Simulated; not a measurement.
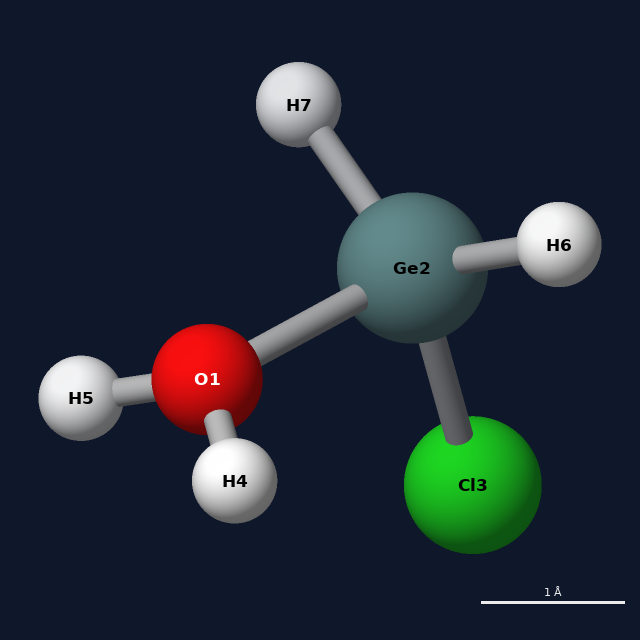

Orthographic view with a scale bar. Charge +1, singlet. The computed structure is the end point of a PBE0-D4/def2-TZVP optimisation. No frequency run is at hand to confirm it as a minimum.

Give an XYZ file in the frame of the picture: x to the right, y up, z towards the viewer, origin at the mean of the atomic positions.

```xyz
7
ClGeH4O
O   -0.82  -0.30   0.72
Ge   0.63   0.49  -0.39
Cl   1.05  -1.04  -1.75
H   -0.63  -1.01   1.34
H   -1.71  -0.43   0.35
H    1.66   0.65   0.71
H   -0.18   1.64  -0.98
```

The PBE0-D4/def2-TZVP run behind this (7 atoms in its input) took 19 s (wall time) on 2 threads of Arm Neoverse V1. The host was shared with other jobs. The program was a development build.
